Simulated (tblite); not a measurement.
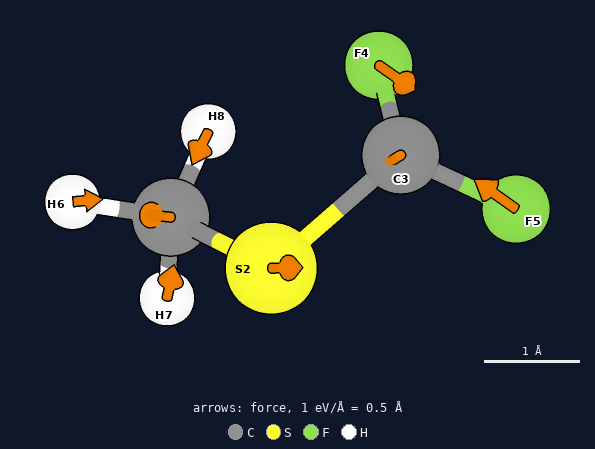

Starting geometry of C2H3F2S (multiplicity 2) with the computed forces as orange arrows. The picture is a ball-and-stick view, seen at a tilt.

These are results of GFN2-xTB geometry optimisation, gas phase in tblite, not measurements. 

Question: Is this structure relaxed? If not, where do the atoms go?

Answer: It isn't relaxed: the largest force vector, on a C atom, is 2.45 eV/Å. The final displacements have little in common with the starting forces (cosine between the two patterns 0.26). The largest move after the best rigid fit is that of the S atom, 0.90 Å. By element the largest moves are S 0.90 Å, F 0.79 Å, H 0.65 Å, C 0.28 Å. Near-neighbour distances that change, for instance: C–S 1.813 → 1.738 Å, C–F 1.403 → 1.346 Å, C–H 1.123 → 1.084 Å, C–F 1.367 → 1.336 Å. Bond angles that change, for instance: S–C–F 105.7° → 117.4°, C–S–C 107.3° → 97.4°, H–C–H 106.5° → 110.4°. Among other motions, groups turn about C–S by about 55°, C–S by about 55°. Over 69 geometry steps the energy falls by 10.0 kcal/mol.

Run time: the GFN2-xTB geometry optimisation behind this (8 atoms in its input) took 0.36 s of wall time on one thread of Arm Neoverse N1, with a peak memory of 0.18 GiB. The host was shared with other jobs.
